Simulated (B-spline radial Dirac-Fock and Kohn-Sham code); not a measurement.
Atomic Th. Level of theory: Dirac partial waves in the static Dirac–Fock field with Furness–McCarthy exchange, no polarisation or absorption; calculated with a B-spline radial atomic code.

Predict the main features of the following plot. A map of the differential cross section for elastic electron scattering over angle and energy (one row an energy, not to scale).

The deepest dip lies at 300 eV and 150° (0.0025 bohr²/sr). Marked minima (at least 40 % below the values at larger angles) show at 50 eV (60°, 100° and 150°); 100 eV (30°, 70°, 110° and 150°); 200 eV (50°, 110° and 150°); 300 eV (40°, 80°, 120° and 150°); 500 eV (40°, 70°, 120° and 150°), and at further energies up to 10 keV; above that any minima are shallower. At 90° the cross section goes from 0.21 bohr²/sr at 50 eV to 5.3 × 10⁻⁵ at 300 keV. The model is rough under about 200 eV.

The result:

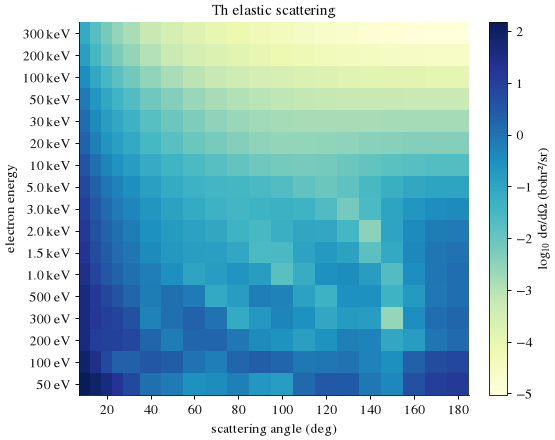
